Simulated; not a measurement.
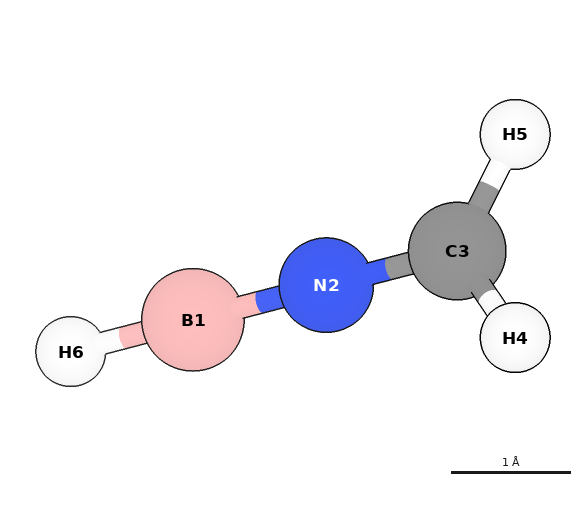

The atoms are numbered. The species has charge +1 and is a spin singlet. The geometry was computed by an optimisation with PBE-D4/def2-SVP. No frequency run is at hand to confirm it as a minimum.

Which atoms are bonded, and how long are the bonds?

| bond | length (Å) |
| --- | --- |
| B1–N2 | 1.300 |
| B1–H6 | 1.191 |
| N2–C3 | 1.276 |
| C3–H4 | 1.113 |
| C3–H5 | 1.113 |

Time and hardware: the run behind this (6 atoms in its input) took 3 s of wall time on 2 threads of Arm Neoverse V2. The host was shared, so the time is rough. The program was a development build.
